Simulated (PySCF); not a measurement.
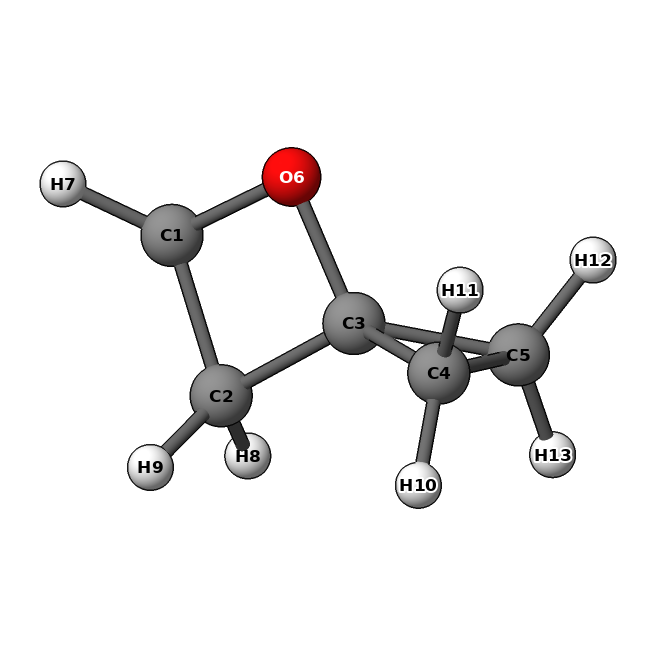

The questions are on Mulliken spin populations. Charge 0, doublet. The computed structure is the end point of a GFN2-xTB optimisation. No frequency run is at hand to confirm it as a minimum. Properties computed with UKS B3LYP, pcH-1 on C H O, non-relativistic (PySCF 2.14.0).

### Which atom carries the largest spin population?

C1 (0.86 e).

### Which atom has the lowest spin population?

C2 (−0.05 e); a negative value comes from spin polarisation.

Give the Mulliken spin populations atom by atom.

| atom | value (e) |
| --- | --- |
| C1 | 0.86 |
| C2 | −0.05 |
| C3 | −0.01 |
| C4 | 0.01 |
| C5 | 0.00 |
| O6 | 0.15 |
| H7 | −0.02 |
| H8 | 0.03 |
| H9 | 0.04 |
| H10 | 0.00 |
| H11 | 0.00 |
| H12 | 0.00 |
| H13 | 0.00 |

Mulliken values depend strongly on the basis set.

Run time: the PySCF run behind this (13 atoms in its input) took 37 s of wall time on one thread of Arm Neoverse V1, with a peak memory of 0.8 GiB. The host was shared, so the time is rough.
